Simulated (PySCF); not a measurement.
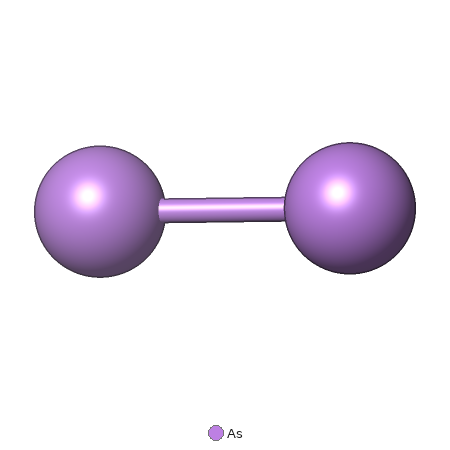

Simulated data, not a measurement (program: PySCF).

A ball-and-stick model of a molecule.

What does the picture show?

It has 2 atoms: 2 arsenic (As2). Its SMILES string is `[As]#[As]`. This geometry has D∞h symmetry.

Timing: the PBE0-D3(BJ)/def2-SVP geometry optimisation behind this (2 atoms in its input) took 18 s on one thread (processor not recorded).
